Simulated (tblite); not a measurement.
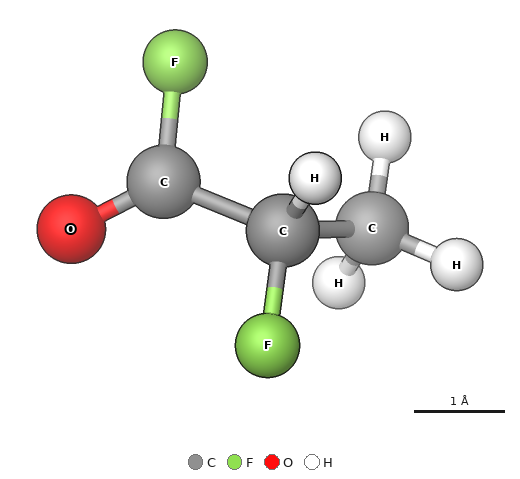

**Figure 1.** The structure as given in the input (ball-and-stick view, seen at a tilt).

# C₃H₄F₂O: frequency calculation

System: C₃H₄F₂O.
Method: GFN2-xTB harmonic vibrations, gas phase (tblite 0.8.0).

The program's output:
```
mode    cm-1     km/mol
  1      56.5      1.63
  2     183.4      0.63
  3     196.0      5.20
  4     261.0      5.59
  5     367.1     12.37
  6     469.7      8.65
  7     595.4     26.74
  8     672.4     14.73
  9     818.0     22.19
 10     928.1     93.71
 11     983.9    230.99
 12    1043.3     37.31
 13    1087.8     25.22
 14    1129.4     30.78
 15    1234.6      8.19
 16    1274.0      4.41
 17    1390.8     10.48
 18    1459.7      8.22
 19    1476.3      9.96
 20    1898.4    432.62
 21    2895.8     11.50
 22    3052.4      6.61
 23    3056.5      4.65
 24    3063.3      6.46
```

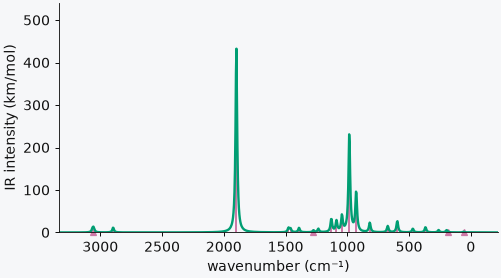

**Figure 2.** Harmonic infrared spectrum, unscaled: sticks (degenerate modes added up, dark ones marked on the axis) with a Lorentzian envelope of 16 cm⁻¹ full width, scaled to the tallest stick. 24 modes from 56 to 3063 cm⁻¹, none imaginary. The strongest line is at 1898 cm⁻¹ (433 km/mol).

This output came from the following input.

The input:
```
{"job": {"kind": "ir", "xc": "GFN2-xTB", "basis": "xTB"}, "charge": 0, "multiplicity": 1}
C     -1.098926    -0.033980     0.363948
C      0.093008    -0.210846    -0.573893
F      0.209147    -1.527261    -0.941800
C      1.370321     0.220206     0.105544
O      2.289431    -0.401276     0.486556
F      1.340538     1.577024     0.274771
H     -2.004496    -0.359803    -0.140782
H     -1.197256     1.010288     0.645732
H     -0.957462    -0.639119     1.256368
H     -0.035421     0.369421    -1.498971
```

The first line tells a small driver script what to run in tblite; the rest is the geometry in Å.

Command:
```bash
OMP_NUM_THREADS=1 python <driver script> task.json out
```

Results in brief:

```json
{"quantity": "outcome", "value": "converged"}
{"quantity": "total energy", "value": "−598.2248 eV"}
{"quantity": "zero-point energy", "value": "42.3070 kcal/mol"}
{"quantity": "hardware", "value": "1 CPU thread, shared host"}
{"quantity": "peak memory", "value": "0.18 GiB"}
```

Run time: the GFN2-xTB harmonic vibrations run behind this (10 atoms in its input) took 0.17 s on one thread of Arm Neoverse V1. The machine was shared, so the time is rough.
